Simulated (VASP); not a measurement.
# N on Ru(0001): which site?, part 2 of 6

Aim: adsorption energies of N on the high-symmetry sites of Ru(0001), at a coverage of 1/4.

VASP 6.6.1, plane waves and PAW; the level of theory is named at each step.

So far. Step 3 (The bulk reference, job self-consistent run, k-mesh …): The run ends at a pressure of 0.07 GPa.

## 4. Relaxing the slab

Level of this step: RPBE; plane waves and PAW (Ru) (VASP).

System of this step: Ru(0001). The cell holds 12 atoms: 12 Ru. Cell: a = 5.459 Å, b = 5.459 Å, c = 19.294 Å, α = 90.0°, β = 90.0°, γ = 60.0°. It derives from Ru. 3 layers of hcp Ru, cut at this functional's lattice. Vacuum lies along c.

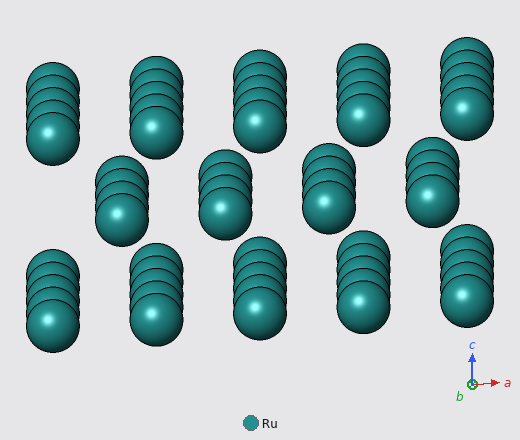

The cell of this step (ruthenium teal). 2×2×1 cells are drawn. Some periodic images of atoms are drawn too.

The free atoms relax, while those held by selective dynamics keep their cut positions.

File INCAR:

```
SYSTEM = Ru
PREC = Normal
ENCUT = 440
EDIFF = 1E-05
NELM = 120
ISMEAR = 1
SIGMA = 0.15
LREAL = Auto
ALGO = Fast
GGA = RP
NBANDS = 60
LASPH = .TRUE.
LORBIT = 11
LWAVE = .FALSE.
LCHARG = .FALSE.
KPAR = 4
IBRION = 2
NSW = 40
ISIF = 2
EDIFFG = -0.03
POTIM = 0.4
MAXMIX = 40
IDIPOL = 3
LDIPOL = .TRUE.
DIPOL = 0.5 0.5 0.5
```

File POSCAR:

```
Ru
1.0
    5.4587389580      0.0000000000      0.0000000000
    2.7293694790      4.7274066103      0.0000000000
    0.0000000000      0.0000000000     19.2935003939
Ru
12
Selective dynamics
Direct
    0.0000000000      0.0000000000      0.3887319500  F F F
    0.5000000000      0.0000000000      0.3887319500  F F F
    0.0000000000      0.5000000000      0.3887319500  F F F
    0.5000000000      0.5000000000      0.3887319500  F F F
    0.8333333300      0.3333333300      0.5000000000  T T T
    0.3333333300      0.3333333300      0.5000000000  T T T
    0.8333333300      0.8333333300      0.5000000000  T T T
    0.3333333300      0.8333333300      0.5000000000  T T T
    0.0000000000      0.0000000000      0.6112680500  T T T
    0.5000000000      0.0000000000      0.6112680500  T T T
    0.0000000000      0.5000000000      0.6112680500  T T T
    0.5000000000      0.5000000000      0.6112680500  T T T
```

File KPOINTS:

```
Automatic mesh
0
Gamma
6 6 1
0 0 0
```

PAW data sets: Ru (PBE family, release 64).

Started as:

```sh
$ mpirun -np 4 vasp_std
```

Output:

```text
[banner, memory and clock lines left out]
running    4 mpi-ranks, on    1 nodes
 distrk:  each k-point on    1 cores,    4 groups
 distr:  one band on    1 cores,    1 groups

 POSCAR found type information on POSCAR Ru
 POSCAR found :  1 types and      12 ions
 [... a notice as in an earlier step ...]

 LDA part: xc-table for (Slater+PW92), standard interpolation
 POSCAR, INCAR and KPOINTS ok, starting setup
 FFT: planning ... GRIDC
 FFT: planning ... GRID_SOFT
 FFT: planning ... GRID
 WAVECAR not read
 entering main loop
       N       E                     dE             d eps       ncg     rms          rms(c)
DAV:   1     0.541462216401E+03    0.54146E+03   -0.36722E+04   840   0.116E+03
DAV:   2    -0.531486330194E+02   -0.59461E+03   -0.55210E+03   952   0.260E+02
DAV:   3    -0.100375723288E+03   -0.47227E+02   -0.44371E+02  1276   0.627E+01
DAV:   4    -0.103028508955E+03   -0.26528E+01   -0.25651E+01  1108   0.139E+01
DAV:   5    -0.103169058249E+03   -0.14055E+00   -0.13774E+00  1368   0.312E+00    0.328E+01
RMM:   6    -0.968230462240E+02    0.63460E+01   -0.16647E+01   846   0.173E+01    0.117E+01
RMM:   7    -0.101419977551E+03   -0.45969E+01   -0.27228E+01   948   0.154E+01    0.184E+01
RMM:   8    -0.954724005757E+02    0.59476E+01   -0.10378E+01   878   0.104E+01    0.202E+00
RMM:   9    -0.958647420158E+02   -0.39234E+00   -0.36104E+00  1073   0.383E+00    0.314E+00
RMM:  10    -0.957370947098E+02    0.12765E+00   -0.53560E-01  1051   0.182E+00    0.158E+00
RMM:  11    -0.956796293617E+02    0.57465E-01   -0.13676E-01   916   0.118E+00    0.718E-01
RMM:  12    -0.956830134151E+02   -0.33841E-02   -0.12880E-01   955   0.991E-01    0.872E-01
RMM:  13    -0.956663875649E+02    0.16626E-01   -0.30169E-02  1008   0.450E-01    0.517E-01
RMM:  14    -0.956590570846E+02    0.73305E-02   -0.21110E-02  1013   0.308E-01    0.188E-01
RMM:  15    -0.956563240578E+02    0.27330E-02   -0.15231E-02  1049   0.269E-01    0.994E-02
RMM:  16    -0.956553731750E+02    0.95088E-03   -0.33864E-03  1168   0.117E-01    0.993E-02
RMM:  17    -0.956550871136E+02    0.28606E-03   -0.53680E-04   986   0.611E-02    0.615E-02
RMM:  18    -0.956551283433E+02   -0.41230E-04   -0.83632E-04   949   0.768E-02    0.242E-02
RMM:  19    -0.956553002579E+02   -0.17191E-03   -0.13634E-04   876   0.346E-02    0.845E-03
RMM:  20    -0.956553518675E+02   -0.51610E-04   -0.66958E-05   702   0.187E-02    0.618E-03
RMM:  21    -0.956554997591E+02   -0.14789E-03   -0.21145E-05   566   0.114E-02    0.241E-03
RMM:  22    -0.956555710317E+02   -0.71273E-04   -0.10022E-05   506   0.726E-03    0.219E-03
RMM:  23    -0.956556108595E+02   -0.39828E-04   -0.84048E-06   400   0.560E-03    0.115E-03
RMM:  24    -0.956556149641E+02   -0.41046E-05   -0.25624E-06   357   0.450E-03
   1 F= -.95655615E+02 E0= -.95666168E+02  d E =-.956556E+02
 curvature:   0.00 expect dE= 0.000E+00 dE for cont linesearch  0.000E+00
 trial: gam= 0.00000 g(F)=  0.115E+00 g(S)=  0.000E+00 ort = 0.000E+00 (trialstep = 0.100E+01)
 search vector abs. value=  0.115E+00
 bond charge predicted
       N       E                     dE             d eps       ncg     rms          rms(c)
DAV:   1    -0.957410937665E+02   -0.85483E-01   -0.15032E+01   864   0.122E+01    0.755E-01
RMM:   2    -0.957515792958E+02   -0.10486E-01   -0.18073E-01   843   0.196E+00    0.312E-01
RMM:   3    -0.957546426604E+02   -0.30634E-02   -0.40750E-02   968   0.855E-01    0.230E-01
RMM:   4    -0.957531522802E+02    0.14904E-02   -0.95305E-03   887   0.386E-01    0.600E-02
RMM:   5    -0.957535349341E+02   -0.38265E-03   -0.33915E-03   984   0.205E-01    0.688E-02
RMM:   6    -0.957533462784E+02    0.18866E-03   -0.91686E-04  1000   0.101E-01    0.379E-02
RMM:   7    -0.957534246147E+02   -0.78336E-04   -0.35679E-04  1077   0.479E-02    0.301E-02
RMM:   8    -0.957535297153E+02   -0.10510E-03   -0.93366E-05   843   0.307E-02    0.116E-02
RMM:   9    -0.957535453670E+02   -0.15652E-04   -0.58648E-05   718   0.180E-02    0.409E-03
RMM:  10    -0.957535543668E+02   -0.89998E-05   -0.15055E-05   506   0.110E-02
   2 F= -.95753554E+02 E0= -.95763494E+02  d E =-.979394E-01
[... from here on, the cycles between the ionic steps are left out ...]
   3 F= -.95810384E+02 E0= -.95819203E+02  d E =-.154769E+00
   4 F= -.95746574E+02 E0= -.95750902E+02  d E =-.909594E-01
   5 F= -.95817777E+02 E0= -.95825815E+02  d E =-.162163E+00
   6 F= -.95891660E+02 E0= -.95899239E+02  d E =-.738823E-01
   7 F= -.95926750E+02 E0= -.95933463E+02  d E =-.108973E+00
   8 F= -.95927766E+02 E0= -.95934276E+02  d E =-.109989E+00
   9 F= -.95928041E+02 E0= -.95934363E+02  d E =-.274503E-03
 trial-energy change:   -0.000275  1 .order   -0.000016   -0.000590    0.000559
 step:   1.1347(harm=  0.7668)  dis= 0.00000  next Energy=   -95.928104 (dE=-0.338E-03)
 bond charge predicted
       N       E                     dE             d eps       ncg     rms          rms(c)
DAV:   1    -0.959281477600E+02   -0.10904E-03   -0.11965E-02   928   0.343E-01    0.226E-02
RMM:   2    -0.959281496170E+02   -0.18570E-05   -0.10185E-04   804   0.526E-02    0.473E-03
RMM:   3    -0.959281517655E+02   -0.21485E-05   -0.28293E-05   550   0.241E-02
  10 F= -.95928152E+02 E0= -.95934519E+02  d E =-.385336E-03
 curvature:  -0.52 expect dE=-0.800E-05 dE for cont linesearch -0.418E-05
 trial: gam=-0.15786 g(F)=  0.154E-04 g(S)=  0.000E+00 ort = 0.762E-04 (trialstep = 0.142E+01)
 search vector abs. value=  0.931E-05
 reached required accuracy - stopping structural energy minimisation
```

Run time: 3.4 min. Hardware: 4 MPI ranks of AMD EPYC 7R43, shared host; peak memory 1.4 GiB.

From OUTCAR (step 4):

```text
  LATTYP: Found a hexagonal cell.
 ALAT       =     5.4587389580
 C/A-ratio  =     3.5344244417

 Subroutine GETGRP returns: Found 12 space group operations
 (whereof 12 operations were pure point group operations)

The static configuration has the point symmetry D_3h.

 Found      7 irreducible k-points:

   k-points           NKPTS =      7   k-points in BZ     NKDIM =      7   number of bands    NBANDS=     60

   dimension x,y,z NGX =    28 NGY =   28 NGZ =  100
   dimension x,y,z NGXF=    56 NGYF=   56 NGZF=  200

   ENCUT  =  440.0 eV  32.34 Ry    5.69 a.u.   9.34  9.34 33.00*2*pi/ulx,y,z

   NELECT =      96.0000    total number of electrons

 dipolmoment           0.000000      0.000000     -0.000236 electrons x Angstroem

 E-fermi :   1.0545

 k-point     1 :       0.0000    0.0000    0.0000
  band No.  band energies     occupation
    ...
     40       0.2500      2.00000
     41       0.6784      2.00224
     42       0.8255      2.05291
     43       0.8255      2.05291
     44       0.8255      2.05291
     45       1.4231     -0.00279
     46       1.4231     -0.00279
     47       1.4231     -0.00279
     48       1.5132     -0.00013
     49       1.5132     -0.00013
    ...

 k-point     2 :       0.1667   -0.0000    0.0000
  band No.  band energies     occupation
    ...
     41       0.3333      2.00000
     42       0.5123      2.00000
     43       0.5123      2.00000
     44       0.5148      2.00000
     45       1.0631      0.90248
     46       1.1357      0.21564
     47       1.1574      0.09003
     48       1.1574      0.09003
     49       1.4752     -0.00053
     50       1.8220     -0.00000
    ...

  Total      -11.1724506    -11.1724506     -0.2218441      0.0000000      0.0000000      0.0000000
  in kB      -35.9527993    -35.9527993     -0.7138913      0.0000000      0.0000000      0.0000000
  external PRESSURE =     -24.2064967 kB  Pullay stress =       0.0000000 kB

  energy-cutoff  :      440.00
  volume of cell :      497.88
      direct lattice vectors                 reciprocal lattice vectors
     5.458738958  0.000000000  0.000000000     0.183192493 -0.105766235  0.000000000
     2.729369479  4.727406610  0.000000000     0.000000000  0.211532471  0.000000000
     0.000000000  0.000000000 19.293500394     0.000000000  0.000000000  0.051830926

 POSITION                                       TOTAL-FORCE (eV/Angst)
 -----------------------------------------------------------------------------------
      0.00000      0.00000      7.50000        -0.000000      0.000000      0.001042
      2.72937      0.00000      7.50000        -0.000000     -0.000000      0.001042
      1.36468      2.36370      7.50000        -0.000000     -0.000000      0.001042
      4.09405      2.36370      7.50000        -0.000000     -0.000000      0.001042
      5.45874      1.57580      9.57355         0.000000      0.000000      0.006516
      2.72937      1.57580      9.57355         0.000000      0.000000      0.006516
      6.82342      3.93951      9.57355        -0.000000     -0.000000      0.006516
      4.09405      3.93951      9.57355         0.000000     -0.000000      0.006516
      0.00000      0.00000     11.64548        -0.000000     -0.000000     -0.007558
      2.72937      0.00000     11.64548        -0.000000      0.000000     -0.007558
      1.36468      2.36370     11.64548        -0.000000     -0.000000     -0.007558
      4.09405      2.36370     11.64548        -0.000000     -0.000000     -0.007558
 -----------------------------------------------------------------------------------
    total drift:                                0.000005      0.000003     -0.116785

  FREE ENERGIE OF THE ION-ELECTRON SYSTEM (eV)
  ---------------------------------------------------
  free  energy   TOTEN  =       -95.9281517655 eV

  energy  without entropy=      -95.9472526861  energy(sigma->0) =      -95.93451874

 vacuum level on the upper side and lower side of the slab         5.816         5.815

 total charge
# of ion       s       p       d       tot
------------------------------------------
    1        0.603   0.594   6.530   7.726
    2        0.603   0.594   6.530   7.726
    3        0.603   0.594   6.530   7.726
    4        0.603   0.594   6.530   7.726
    5        0.641   0.843   6.575   8.059
    6        0.641   0.843   6.575   8.059
    7        0.641   0.843   6.575   8.059
    8        0.641   0.843   6.575   8.059
    9        0.603   0.594   6.530   7.728
   10        0.603   0.594   6.530   7.728
   11        0.603   0.594   6.530   7.728
   12        0.603   0.594   6.530   7.728
--------------------------------------------------
tot          7.385   8.124  78.540  94.049

[... 1 part as in an earlier step ...]

[... 7 further parts left out ...]
```

The run keeps the 6 symmetry operations of its start, so it cannot find a distortion of lower symmetry.

The steps of the relaxation:

| step | energy less that of the first step (eV) | largest force (eV/Å) |
| --- | --- | --- |
| 1 | 0.0000 | 0.8630 |
| 2 | -0.0979 | 0.5690 |
| 3 | -0.1548 | 0.5396 |
| 4 | -0.0910 | 1.2829 |
| 5 | -0.1622 | 0.7025 |
| 6 | -0.2360 | 0.4177 |
| 7 | -0.2711 | 0.0323 |
| 8 | -0.2722 | 0.0392 |
| 9 | -0.2724 | 0.0365 |
| 10 | -0.2725 | 0.0076 |

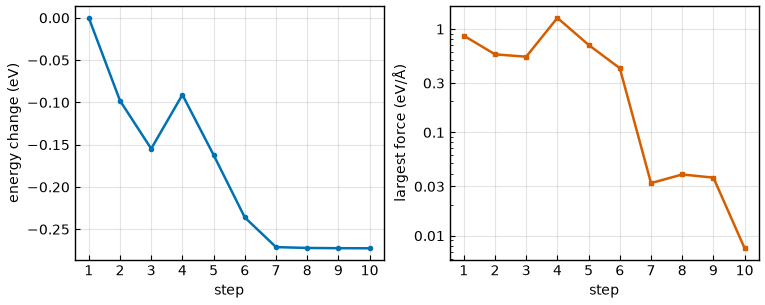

Energy and largest force along the relaxation.

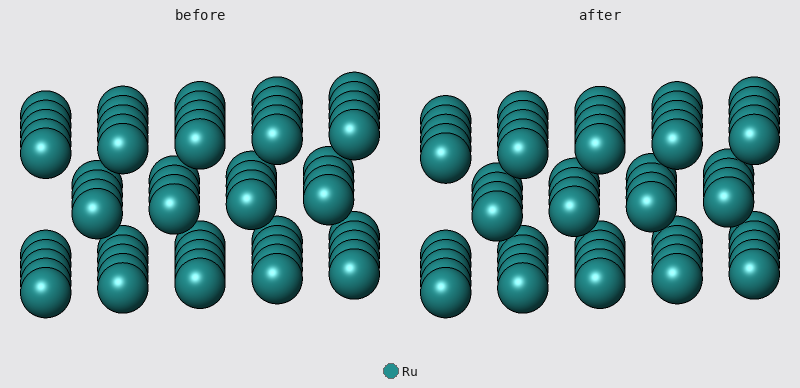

Before and after, at one scale.

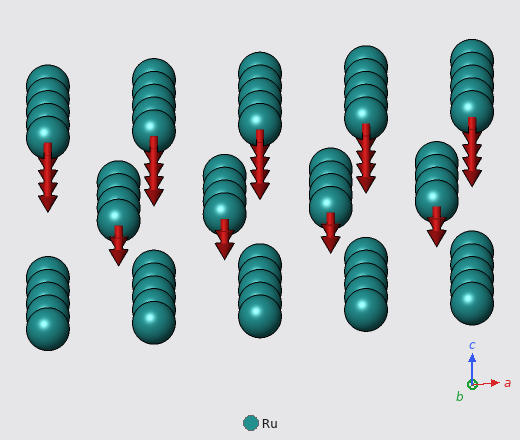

Displacements in the relaxation, exaggerated; the longest in the cell stands for 0.15 Å. 2×2×1 cells are drawn. Some periodic images of atoms are drawn too.

The atoms that moved most (Å):

| atom | dx | dy | dz | length |
| --- | --- | --- | --- | --- |
| Ru12 | 0.000 | 0.000 | -0.148 | 0.148 |
| Ru11 | 0.000 | 0.000 | -0.148 | 0.148 |
| Ru10 | 0.000 | 0.000 | -0.148 | 0.148 |
| Ru9 | 0.000 | 0.000 | -0.148 | 0.148 |
| Ru8 | 0.000 | 0.000 | -0.073 | 0.073 |
| Ru7 | 0.000 | 0.000 | -0.073 | 0.073 |
| Ru6 | 0.000 | 0.000 | -0.073 | 0.073 |
| Ru5 | 0.000 | 0.000 | -0.073 | 0.073 |

Final coordinates:

```xyz
12
Lattice="5.4587 0.0000 0.0000 2.7294 4.7274 0.0000 0.0000 0.0000 19.2935" Properties=species:S:1:pos:R:3
Ru    0.0000    0.0000    7.5000
Ru    2.7294    0.0000    7.5000
Ru    1.3647    2.3637    7.5000
Ru    4.0941    2.3637    7.5000
Ru    5.4587    1.5758    9.5736
Ru    2.7294    1.5758    9.5736
Ru    6.8234    3.9395    9.5736
Ru    4.0941    3.9395    9.5736
Ru    0.0000    0.0000   11.6455
Ru    2.7294    0.0000   11.6455
Ru    1.3647    2.3637   11.6455
Ru    4.0941    2.3637   11.6455
```

This step gave:

```
electronic steps        : 96
electrons               : 96
free energy (TOTEN)     : -95.9282 eV
energy at zero smearing : -95.9345 eV
Fermi energy            : 1.054 eV
dipole moment           : 0, 0, -2.36e-4 e·Å
```

The run ended after 10 ionic steps, 0.273 eV below its first step, once the forces on the free atoms met EDIFFG = -0.03.

(Part 2 of 6 ends here.)

[Lines on the potential files, build, host, timing and source positions are cut from VASP's logs without a mark.]

[Logs are printed without paths, hosts, clocks, repeated set-up lines and the standing remarks that a program may print on its own settings, such as how far it seeks lower states.]

[Hosts, paths, dates, database ids (printed as entryN), source tags and the programs' standing remarks are cut or masked in the printed files.]

[Runs that stopped without an error message from VASP are left out.]

[In band tables of VASP the shares of atoms and orbitals are scaled to a sum of 1 inside the atoms' spheres.]
